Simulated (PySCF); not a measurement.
```xyz
23
charge 0, multiplicity 1
C     3.5091    0.5562    0.1052
C     2.3632    0.4467   -0.5681
C     1.0551    0.0069    0.0037
C     0.4571   -1.2492   -0.6669
C    -1.0388   -1.1569   -0.4156
C    -1.8572   -0.3033   -1.3365
C    -1.3655    0.2697   -0.0388
C    -2.3425    0.5843    1.0458
F    -1.7452    0.4624    2.2813
C    -0.0641    1.0643   -0.0890
H     3.5672    0.3172    1.1722
H     4.4304    0.8880   -0.3808
H     2.3497    0.6973   -1.6382
H     1.1916   -0.2237    1.0736
H     0.6830   -1.2595   -1.7477
H     0.8916   -2.1677   -0.2467
H    -1.5409   -1.9827    0.0967
H    -1.3954    0.0599   -2.2601
H    -2.9239   -0.5296   -1.4278
H    -2.7223    1.6176    0.9542
H    -3.2023   -0.1065    1.0013
H     0.0167    1.6447   -1.0243
H     0.0037    1.7801    0.7428
```

Describe the molecule in this file.

The molecule is C₉H₁₃F. As SMILES it reads `C=C[C@@H]1C[C@@H]2C[C@]2(CF)C1`. Independent rings (smallest set): 1 of 3 members, 1 of 5 members. Among its groups: alkene, C–F bond. The point group is C1. Coordination, clear cases only: 2 C trigonal planar; 4 C tetrahedral.

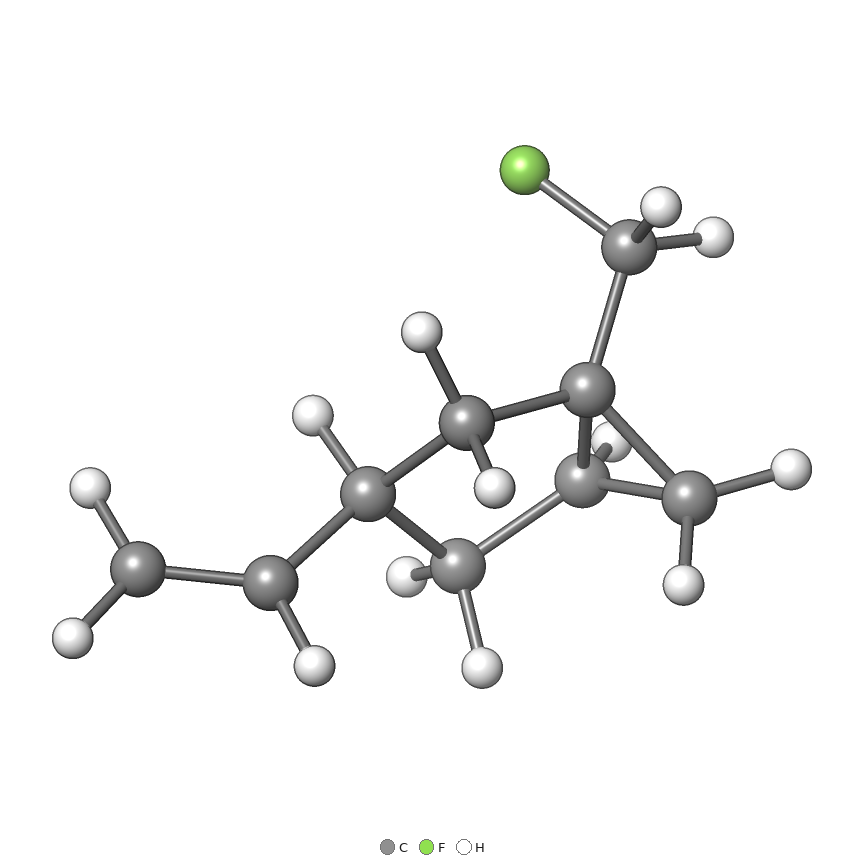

(Drawn from a calculation with PySCF.)

Time and hardware: the TDDFT CAM-B3LYP/def2-SVPD run behind this (23 atoms in its input) needed 13 min of wall time on one thread (processor not recorded).
